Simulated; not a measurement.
# Pulling apart: C2, between Cu (111) faces with pyramids, part 5 of 6

Aim: conductance and force as the electrodes are drawn apart.

DFT PBE, plane waves, PAW; relaxation of a junction, electrodes held but for their tips (the session's first sound run).

So far, conductance (G₀): step 3 (the open system, displacement 0 Å) 0.329; step 5 (displacement 0.3 Å) 0.355; step 7 (displacement 0.6 Å) 0.363; step 9 (displacement 0.9 Å) 0.352.

## Step 10: Relaxing the junction, displacement 1.3 Å

This step: DFT PBE, plane waves, PAW; relaxation of a junction, electrodes held but for their tips.

The electrodes are moved to a displacement of 1.3 Å, starting from the last relaxed geometry, with the added length put in thirds behind each tip atom and into one gap between the tips; the free atoms then relax.

The cell differs from the one that the last finished run ended in (c 24.671 → 25.071 Å).

input.yaml

```yaml
crystal:
  lattice:
    - [7.7003928471, 0.0, 0.0]
    - [3.8501964236, 6.6687358247, 0.0]
    - [0.0, 0.0, 25.0706238876]
  atoms:
    - { symbol: Cu, position: [0.722222222, 0.722222222, 0.0] }
    - { symbol: Cu, position: [0.722222222, 0.055555556, 0.0] }
    - { symbol: Cu, position: [0.722222222, 0.388888889, 0.0] }
    - { symbol: Cu, position: [0.055555556, 0.722222222, 0.0] }
    - { symbol: Cu, position: [0.055555556, 0.055555556, 0.0] }
    - { symbol: Cu, position: [0.055555556, 0.388888889, 0.0] }
    - { symbol: Cu, position: [0.388888889, 0.722222222, 0.0] }
    - { symbol: Cu, position: [0.388888889, 0.055555556, 0.0] }
    - { symbol: Cu, position: [0.388888889, 0.388888889, 0.0] }
    - { symbol: Cu, position: [0.833333333, 0.833333333, 0.083595107] }
    - { symbol: Cu, position: [0.833333333, 0.166666667, 0.083595107] }
    - { symbol: Cu, position: [0.833333333, 0.5, 0.083595107] }
    - { symbol: Cu, position: [0.166666667, 0.833333333, 0.083595107] }
    - { symbol: Cu, position: [0.166666667, 0.166666667, 0.083595107] }
    - { symbol: Cu, position: [0.166666667, 0.5, 0.083595107] }
    - { symbol: Cu, position: [0.5, 0.833333333, 0.083595107] }
    - { symbol: Cu, position: [0.5, 0.166666667, 0.083595107] }
    - { symbol: Cu, position: [0.5, 0.5, 0.083595107] }
    - { symbol: Cu, position: [0.944444444, 0.944444444, 0.167190213] }
    - { symbol: Cu, position: [0.944444444, 0.277777778, 0.167190213] }
    - { symbol: Cu, position: [0.944444444, 0.611111111, 0.167190213] }
    - { symbol: Cu, position: [0.277777778, 0.944444444, 0.167190213] }
    - { symbol: Cu, position: [0.277777778, 0.277777778, 0.167190213] }
    - { symbol: Cu, position: [0.277777778, 0.611111111, 0.167190213] }
    - { symbol: Cu, position: [0.611111111, 0.944444444, 0.167190213] }
    - { symbol: Cu, position: [0.611111111, 0.277777778, 0.167190213] }
    - { symbol: Cu, position: [0.611111111, 0.611111111, 0.167190213] }
    - { symbol: Cu, position: [0.394727935, 0.394727935, 0.249766497] }
    - { symbol: Cu, position: [0.710544131, 0.394727935, 0.249766497] }
    - { symbol: Cu, position: [0.394727935, 0.710544131, 0.249766497] }
    - { symbol: Cu, position: [0.5, 0.5, 0.35406369] }
    - { symbol: C, position: [0.5, 0.5, 0.430229408] }
    - { symbol: C, position: [0.5, 0.5, 0.486175485] }
    - { symbol: Cu, position: [0.5, 0.5, 0.562341203] }
    - { symbol: Cu, position: [0.605272065, 0.605272065, 0.666638396] }
    - { symbol: Cu, position: [0.289455869, 0.605272065, 0.666638396] }
    - { symbol: Cu, position: [0.605272065, 0.289455869, 0.666638396] }
    - { symbol: Cu, position: [0.388888889, 0.388888889, 0.74921468] }
    - { symbol: Cu, position: [0.388888889, 0.722222222, 0.74921468] }
    - { symbol: Cu, position: [0.388888889, 0.055555556, 0.74921468] }
    - { symbol: Cu, position: [0.722222222, 0.388888889, 0.74921468] }
    - { symbol: Cu, position: [0.722222222, 0.722222222, 0.74921468] }
    - { symbol: Cu, position: [0.722222222, 0.055555556, 0.74921468] }
    - { symbol: Cu, position: [0.055555556, 0.388888889, 0.74921468] }
    - { symbol: Cu, position: [0.055555556, 0.722222222, 0.74921468] }
    - { symbol: Cu, position: [0.055555556, 0.055555556, 0.74921468] }
    - { symbol: Cu, position: [0.5, 0.5, 0.832809786] }
    - { symbol: Cu, position: [0.5, 0.833333333, 0.832809786] }
    - { symbol: Cu, position: [0.5, 0.166666667, 0.832809786] }
    - { symbol: Cu, position: [0.833333333, 0.5, 0.832809786] }
    - { symbol: Cu, position: [0.833333333, 0.833333333, 0.832809786] }
    - { symbol: Cu, position: [0.833333333, 0.166666667, 0.832809786] }
    - { symbol: Cu, position: [0.166666667, 0.5, 0.832809786] }
    - { symbol: Cu, position: [0.166666667, 0.833333333, 0.832809786] }
    - { symbol: Cu, position: [0.166666667, 0.166666667, 0.832809786] }
    - { symbol: Cu, position: [0.611111111, 0.611111111, 0.916404893] }
    - { symbol: Cu, position: [0.611111111, 0.944444444, 0.916404893] }
    - { symbol: Cu, position: [0.611111111, 0.277777778, 0.916404893] }
    - { symbol: Cu, position: [0.944444444, 0.611111111, 0.916404893] }
    - { symbol: Cu, position: [0.944444444, 0.944444444, 0.916404893] }
    - { symbol: Cu, position: [0.944444444, 0.277777778, 0.916404893] }
    - { symbol: Cu, position: [0.277777778, 0.611111111, 0.916404893] }
    - { symbol: Cu, position: [0.277777778, 0.944444444, 0.916404893] }
    - { symbol: Cu, position: [0.277777778, 0.277777778, 0.916404893] }
kpoints:
  mp_grid: { grid: [2, 2, 1] }
scf:
  occupations: { method: fermi_dirac, width: 0.1 }
hamiltonian:
  xc: pbe
relax:
  constraints:
    - { sites: [0, 1, 2, 3, 4, 5, 6, 7, 8, 9, 10, 11, 12, 13, 14, 15, 16, 17, 18, 19, 20, 21, 22, 23, 24, 25, 26, 37, 38, 39, 40, 41, 42, 43, 44, 45, 46, 47, 48, 49, 50, 51, 52, 53, 54, 55, 56, 57, 58, 59, 60, 61, 62, 63] }
  f_tol: 0.05
  max_steps: 45
```

Run with:

```console
$ dft run input.yaml --threads 16 --pin off --max-ram 61440MiB --backend cuda --events-out ev --progress --plain --runs-dir out --max-vram 78GiB
```

Numbers of over 12 decimals in the logs are rounded to 6 here.

Output:

```text
[...]
Crystal: 64 atoms, lattice volume = 1287.424 Å³
Basis set: ecut = 420 eV, 25085 PW (Γ), exchange–correlation on 108×108×360 points (8 copies of the dense FFT grid, shifted against one another)
Bands: 712, of which v1, the nominal top of the filled ones, is band 593 counted from 1 (592 counted from 0)
Symmetry: 12 space group operations
[...]
k-points: 2 of 4
[...]
- { symbol: Cu, position: [0.388889, 0.722222, 0.0] }
    - { symbol: Cu, position: [0.388889, 0.055556, 0.0] }
    - { symbol: Cu, position: [0.388888889, 0.388889, 0.0] }
[...]
- { symbol: C, position: [0.500000, 0.5, 0.432924] }
    - { symbol: C, position: [0.500000, 0.5, 0.483481] }
[...]
- { symbol: Cu, position: [0.944444, 0.277778, 0.916405] }
    - { symbol: Cu, position: [0.277778, 0.611111111, 0.916405] }
    - { symbol: Cu, position: [0.277778, 0.944444444, 0.916405] }
    - { symbol: Cu, position: [0.277778, 0.277777778, 0.916405] }
[key lines of the parts left out:]
SCF converged after 9 iterations
```

Elapsed: 8.5 s, on 1 × NVIDIA GB200 with 16 threads of Arm Neoverse V2, shared host; peak memory 1.6 GiB.

The largest force component on a free atom ends at 0.007 eV/Å, under the limit of 0.05. The apex atoms end 5.06 Å apart, and their nearest bridge atoms lie at 1.90 Å (Cu–C) and 1.90 Å (Cu–C).

## Step 11: Transmission between the leads, displacement 1.3 Å

This step: DFT PBE, plane waves, PAW; transmission of a junction between electrodes.

The transmission is computed for this geometry in the same way.

input.yaml

```yaml
crystal:
  lattice:
    - [7.7003928471, 0.0, 0.0]
    - [3.8501964236, 6.6687358247, 0.0]
    - [0.0, 0.0, 25.0706238876]
  atoms:
    - { symbol: Cu, position: [0.722222222, 0.722222222, 0.0] }
    - { symbol: Cu, position: [0.722222222, 0.055555556, 0.0] }
    - { symbol: Cu, position: [0.722222222, 0.388888889, 0.0] }
    - { symbol: Cu, position: [0.055555556, 0.722222222, 0.0] }
    - { symbol: Cu, position: [0.0555555557, 0.0555555557, 0.0] }
    - { symbol: Cu, position: [0.0555555557, 0.3888888887, 0.0] }
    - { symbol: Cu, position: [0.388888889, 0.722222222, 0.0] }
    - { symbol: Cu, position: [0.3888888887, 0.0555555557, 0.0] }
    - { symbol: Cu, position: [0.388888889, 0.388888889, 0.0] }
    - { symbol: Cu, position: [0.8333333333, 0.8333333333, 0.083595107] }
    - { symbol: Cu, position: [0.833333333, 0.166666667, 0.083595107] }
    - { symbol: Cu, position: [0.833333333, 0.5, 0.083595107] }
    - { symbol: Cu, position: [0.166666667, 0.833333333, 0.083595107] }
    - { symbol: Cu, position: [0.1666666667, 0.1666666667, 0.083595107] }
    - { symbol: Cu, position: [0.166666667, 0.5, 0.083595107] }
    - { symbol: Cu, position: [0.5, 0.833333333, 0.083595107] }
    - { symbol: Cu, position: [0.5, 0.166666667, 0.083595107] }
    - { symbol: Cu, position: [0.5, 0.5, 0.083595107] }
    - { symbol: Cu, position: [0.9444444443, 0.9444444443, 0.167190213] }
    - { symbol: Cu, position: [0.944444444, 0.277777778, 0.167190213] }
    - { symbol: Cu, position: [0.9444444443, 0.6111111113, 0.167190213] }
    - { symbol: Cu, position: [0.277777778, 0.944444444, 0.167190213] }
    - { symbol: Cu, position: [0.277777778, 0.277777778, 0.167190213] }
    - { symbol: Cu, position: [0.277777778, 0.611111111, 0.167190213] }
    - { symbol: Cu, position: [0.6111111113, 0.9444444443, 0.167190213] }
    - { symbol: Cu, position: [0.611111111, 0.277777778, 0.167190213] }
    - { symbol: Cu, position: [0.611111111, 0.611111111, 0.167190213] }
    - { symbol: Cu, position: [0.3945673218, 0.3945673218, 0.2494567469] }
    - { symbol: Cu, position: [0.7108653563, 0.3945673218, 0.2494567469] }
    - { symbol: Cu, position: [0.3945673218, 0.7108653563, 0.2494567469] }
    - { symbol: Cu, position: [0.5, 0.5, 0.3573370292] }
    - { symbol: C, position: [0.5, 0.5, 0.4329238329] }
    - { symbol: C, position: [0.5, 0.5, 0.4834810601] }
    - { symbol: Cu, position: [0.5, 0.5, 0.5590678638] }
    - { symbol: Cu, position: [0.6054326782, 0.6054326782, 0.6669481461] }
    - { symbol: Cu, position: [0.2891346437, 0.6054326782, 0.6669481461] }
    - { symbol: Cu, position: [0.6054326782, 0.2891346437, 0.6669481461] }
    - { symbol: Cu, position: [0.388888889, 0.388888889, 0.74921468] }
    - { symbol: Cu, position: [0.388888889, 0.722222222, 0.74921468] }
    - { symbol: Cu, position: [0.3888888887, 0.0555555557, 0.74921468] }
    - { symbol: Cu, position: [0.722222222, 0.388888889, 0.74921468] }
    - { symbol: Cu, position: [0.722222222, 0.722222222, 0.74921468] }
    - { symbol: Cu, position: [0.722222222, 0.055555556, 0.74921468] }
    - { symbol: Cu, position: [0.0555555557, 0.3888888887, 0.74921468] }
    - { symbol: Cu, position: [0.055555556, 0.722222222, 0.74921468] }
    - { symbol: Cu, position: [0.0555555557, 0.0555555557, 0.74921468] }
    - { symbol: Cu, position: [0.5, 0.5, 0.832809786] }
    - { symbol: Cu, position: [0.5, 0.833333333, 0.832809786] }
    - { symbol: Cu, position: [0.5, 0.166666667, 0.832809786] }
    - { symbol: Cu, position: [0.833333333, 0.5, 0.832809786] }
    - { symbol: Cu, position: [0.8333333333, 0.8333333333, 0.832809786] }
    - { symbol: Cu, position: [0.833333333, 0.166666667, 0.832809786] }
    - { symbol: Cu, position: [0.166666667, 0.5, 0.832809786] }
    - { symbol: Cu, position: [0.166666667, 0.833333333, 0.832809786] }
    - { symbol: Cu, position: [0.1666666667, 0.1666666667, 0.832809786] }
    - { symbol: Cu, position: [0.611111111, 0.611111111, 0.916404893] }
    - { symbol: Cu, position: [0.6111111113, 0.9444444443, 0.916404893] }
    - { symbol: Cu, position: [0.611111111, 0.277777778, 0.916404893] }
    - { symbol: Cu, position: [0.9444444443, 0.6111111113, 0.916404893] }
    - { symbol: Cu, position: [0.9444444443, 0.9444444443, 0.916404893] }
    - { symbol: Cu, position: [0.944444444, 0.277777778, 0.916404893] }
    - { symbol: Cu, position: [0.277777778, 0.611111111, 0.916404893] }
    - { symbol: Cu, position: [0.277777778, 0.944444444, 0.916404893] }
    - { symbol: Cu, position: [0.277777778, 0.277777778, 0.916404893] }
kpoints:
  mp_grid: { grid: [4, 4, 1] }
scf:
  occupations: { method: fermi_dirac, width: 0.1 }
hamiltonian:
  xc: pbe
output:
  transmission:
    leads: [[55, 0]]
    e_range: [-0.42, 0.42]
    de: 0.035
    kmesh: [4, 4]
  write_potential: true
  write_density: true
  volumetric_format: npy
```

Output:

```text
[...]
Crystal: 64 atoms, lattice volume = 1287.424 Å³
Basis set: ecut = 420 eV, 25085 PW (Γ)
Bands: 712, of which v1, the nominal top of the filled ones, is band 593 counted from 1 (592 counted from 0)
Symmetry: 12 space group operations
[...]
k-points: 4 of 16
[...]
transmission: 128 of 128 steps passed
[...]
SCF converged after 16 iterations
[...]
--- Transmission ---
  basis      : 451 plane waves across, 32 finite elements along
  points     : 4, standing for a mesh of 4 x 4
  on the GPU : 4 of these points
[...]
filled         : 16.8 meV over the level at which it is neutral
    channels       : 7.312500e0 a spin
[...]
junction   : crystal 0 to crystal 0, -0.35 to 22.62 Å
    transmission   : 2.903446e-1 a spin
[...]
resistance     : 2.2178e-2 Ω µm² beyond half of each lead's own
```

Run time: 37 s. Hardware: 1 × NVIDIA GB200 with 16 threads; peak memory 5 GiB.

The transmission, one spin by energy, zero at the Fermi level:

```csv
energy (eV),"transmission, one spin"
-0.420,0.228
-0.385,0.246
-0.315,0.800
-0.280,2.08
-0.210,0.363
-0.175,0.252
-0.140,0.200
-0.070,0.195
-0.035,0.232
0.000,0.290
0.035,0.344
0.070,0.361
0.140,0.311
0.175,0.267
0.210,0.223
0.280,0.157
0.315,0.134
0.385,0.106
0.420,0.0971
```

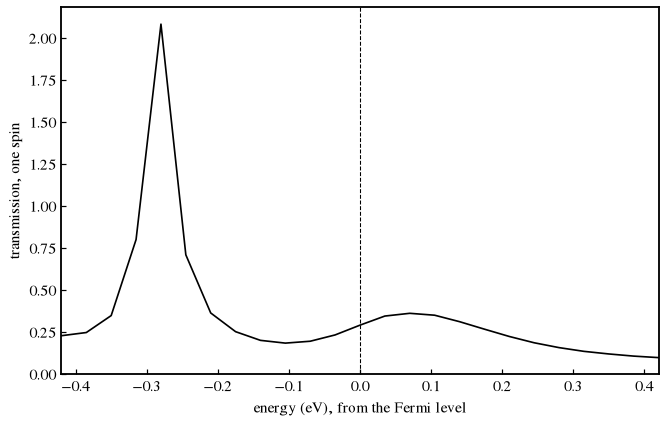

Transmission, one spin against energy.

The conductance is 0.287 G₀. The conductance is 0.82 times that of the last run that gave one. The lead's Hamiltonian steps by 32.2 meV, which the program calls too much for a lead. The largest term of the program's error estimate is 43 %, from the steps of its leads' Hamiltonians or their offsets.

## Step 12: Relaxation of the scattering region, displacement 1.8 Å

This step: DFT PBE, plane waves, PAW; relaxation of a junction, electrodes held but for their tips.

The electrodes are moved to a displacement of 1.8 Å, starting from the last relaxed geometry, with the added length put in thirds behind each tip atom and into one gap between the tips; the free atoms then relax.

The cell differs from the one that the last finished run ended in (c 25.071 → 25.571 Å).

input.yaml

```yaml
crystal:
  lattice:
    - [7.7003928471, 0.0, 0.0]
    - [3.8501964236, 6.6687358247, 0.0]
    - [0.0, 0.0, 25.5706238876]
  atoms:
    - { symbol: Cu, position: [0.722222222, 0.722222222, 0.0] }
    - { symbol: Cu, position: [0.722222222, 0.055555556, 0.0] }
    - { symbol: Cu, position: [0.722222222, 0.388888889, 0.0] }
    - { symbol: Cu, position: [0.055555556, 0.722222222, 0.0] }
    - { symbol: Cu, position: [0.055555556, 0.055555556, 0.0] }
    - { symbol: Cu, position: [0.055555556, 0.388888889, 0.0] }
    - { symbol: Cu, position: [0.388888889, 0.722222222, 0.0] }
    - { symbol: Cu, position: [0.388888889, 0.055555556, 0.0] }
    - { symbol: Cu, position: [0.388888889, 0.388888889, 0.0] }
    - { symbol: Cu, position: [0.833333333, 0.833333333, 0.081960514] }
    - { symbol: Cu, position: [0.833333333, 0.166666667, 0.081960514] }
    - { symbol: Cu, position: [0.833333333, 0.5, 0.081960514] }
    - { symbol: Cu, position: [0.166666667, 0.833333333, 0.081960514] }
    - { symbol: Cu, position: [0.166666667, 0.166666667, 0.081960514] }
    - { symbol: Cu, position: [0.166666667, 0.5, 0.081960514] }
    - { symbol: Cu, position: [0.5, 0.833333333, 0.081960514] }
    - { symbol: Cu, position: [0.5, 0.166666667, 0.081960514] }
    - { symbol: Cu, position: [0.5, 0.5, 0.081960514] }
    - { symbol: Cu, position: [0.944444444, 0.944444444, 0.163921028] }
    - { symbol: Cu, position: [0.944444444, 0.277777778, 0.163921028] }
    - { symbol: Cu, position: [0.944444444, 0.611111111, 0.163921028] }
    - { symbol: Cu, position: [0.277777778, 0.944444444, 0.163921028] }
    - { symbol: Cu, position: [0.277777778, 0.277777778, 0.163921028] }
    - { symbol: Cu, position: [0.277777778, 0.611111111, 0.163921028] }
    - { symbol: Cu, position: [0.611111111, 0.944444444, 0.163921028] }
    - { symbol: Cu, position: [0.611111111, 0.277777778, 0.163921028] }
    - { symbol: Cu, position: [0.611111111, 0.611111111, 0.163921028] }
    - { symbol: Cu, position: [0.394567322, 0.394567322, 0.244578947] }
    - { symbol: Cu, position: [0.710865356, 0.394567322, 0.244578947] }
    - { symbol: Cu, position: [0.394567322, 0.710865356, 0.244578947] }
    - { symbol: Cu, position: [0.5, 0.5, 0.356867668] }
    - { symbol: C, position: [0.5, 0.5, 0.430976471] }
    - { symbol: C, position: [0.5, 0.5, 0.487063014] }
    - { symbol: Cu, position: [0.5, 0.5, 0.561171817] }
    - { symbol: Cu, position: [0.605432678, 0.605432678, 0.673460538] }
    - { symbol: Cu, position: [0.289134644, 0.605432678, 0.673460538] }
    - { symbol: Cu, position: [0.605432678, 0.289134644, 0.673460538] }
    - { symbol: Cu, position: [0.388888889, 0.388888889, 0.754118458] }
    - { symbol: Cu, position: [0.388888889, 0.722222222, 0.754118458] }
    - { symbol: Cu, position: [0.388888889, 0.055555556, 0.754118458] }
    - { symbol: Cu, position: [0.722222222, 0.388888889, 0.754118458] }
    - { symbol: Cu, position: [0.722222222, 0.722222222, 0.754118458] }
    - { symbol: Cu, position: [0.722222222, 0.055555556, 0.754118458] }
    - { symbol: Cu, position: [0.055555556, 0.388888889, 0.754118458] }
    - { symbol: Cu, position: [0.055555556, 0.722222222, 0.754118458] }
    - { symbol: Cu, position: [0.055555556, 0.055555556, 0.754118458] }
    - { symbol: Cu, position: [0.5, 0.5, 0.836078971] }
    - { symbol: Cu, position: [0.5, 0.833333333, 0.836078971] }
    - { symbol: Cu, position: [0.5, 0.166666667, 0.836078971] }
    - { symbol: Cu, position: [0.833333333, 0.5, 0.836078971] }
    - { symbol: Cu, position: [0.833333333, 0.833333333, 0.836078971] }
    - { symbol: Cu, position: [0.833333333, 0.166666667, 0.836078971] }
    - { symbol: Cu, position: [0.166666667, 0.5, 0.836078971] }
    - { symbol: Cu, position: [0.166666667, 0.833333333, 0.836078971] }
    - { symbol: Cu, position: [0.166666667, 0.166666667, 0.836078971] }
    - { symbol: Cu, position: [0.611111111, 0.611111111, 0.918039486] }
    - { symbol: Cu, position: [0.611111111, 0.944444444, 0.918039486] }
    - { symbol: Cu, position: [0.611111111, 0.277777778, 0.918039486] }
    - { symbol: Cu, position: [0.944444444, 0.611111111, 0.918039486] }
    - { symbol: Cu, position: [0.944444444, 0.944444444, 0.918039486] }
    - { symbol: Cu, position: [0.944444444, 0.277777778, 0.918039486] }
    - { symbol: Cu, position: [0.277777778, 0.611111111, 0.918039486] }
    - { symbol: Cu, position: [0.277777778, 0.944444444, 0.918039486] }
    - { symbol: Cu, position: [0.277777778, 0.277777778, 0.918039486] }
kpoints:
  mp_grid: { grid: [2, 2, 1] }
scf:
  occupations: { method: fermi_dirac, width: 0.1 }
hamiltonian:
  xc: pbe
relax:
  constraints:
    - { sites: [0, 1, 2, 3, 4, 5, 6, 7, 8, 9, 10, 11, 12, 13, 14, 15, 16, 17, 18, 19, 20, 21, 22, 23, 24, 25, 26, 37, 38, 39, 40, 41, 42, 43, 44, 45, 46, 47, 48, 49, 50, 51, 52, 53, 54, 55, 56, 57, 58, 59, 60, 61, 62, 63] }
  f_tol: 0.05
  max_steps: 45
```

Output:

```text
[...]
Crystal: 64 atoms, lattice volume = 1313.100 Å³
Basis set: ecut = 420 eV, 25591 PW (Γ), exchange–correlation on 108×108×360 points (8 copies of the dense FFT grid, shifted against one another)
Bands: 712, of which v1, the nominal top of the filled ones, is band 593 counted from 1 (592 counted from 0)
Symmetry: 12 space group operations
[...]
k-points: 2 of 4
[...]
- { symbol: Cu, position: [0.833333333, 0.166667, 0.081961] }
    - { symbol: Cu, position: [0.833333, 0.500000, 0.081961] }
    - { symbol: Cu, position: [0.166667, 0.833333, 0.081961] }
[...]
- { symbol: C, position: [0.5, 0.500000, 0.434338] }
    - { symbol: C, position: [0.5, 0.500000, 0.483702] }
[...]
- { symbol: Cu, position: [0.944444444, 0.277778, 0.918039] }
    - { symbol: Cu, position: [0.277777778, 0.611111, 0.918039] }
    - { symbol: Cu, position: [0.277778, 0.944444, 0.918039] }
    - { symbol: Cu, position: [0.277778, 0.277778, 0.918039] }
[key lines of the parts left out:]
SCF converged after 9 iterations
```

The job ended after 7.4 s (1 × NVIDIA GB200 with 16 threads; peak memory 1.6 GiB).

The largest force component on a free atom ends at 0.006 eV/Å, under the limit of 0.05. The apex atoms end 4.98 Å apart, and their nearest bridge atoms lie at 1.86 Å (Cu–C) and 1.86 Å (Cu–C).

## Step 13: Comparing the runs

Times are for 1 × NVIDIA GB200 with 16 threads of Arm Neoverse V2, shared host. Results by setting:

```csv
no.,displacement (Å),energy at zero smearing less the lowest (eV),time,memory (GiB)
1,0,0,4.6 s,1.7
2,0.3,0.3148,5.3 s,1.6
3,0.6,0.7099,5.2 s,1.6
4,0.9,1.151,6.9 s,1.5
5,1.3,1.742,8.5 s,1.6
6,1.8,2.377,7.4 s,1.6
```

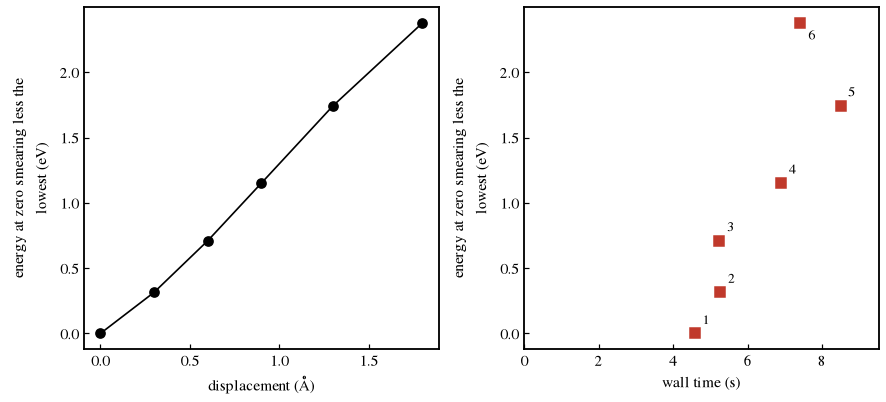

The series as plots; the last panel sets the first result against cost, with the runs numbered as in the table.

(Continued in part 6 of 6.)

[Logs are printed without paths, hosts, clocks, repeated set-up lines and the standing remarks that a program may print on its own settings, such as how far it seeks lower states.]

[Hosts, paths, dates, database ids (printed as entryN), source tags and the programs' standing remarks are cut or masked in the printed files.]
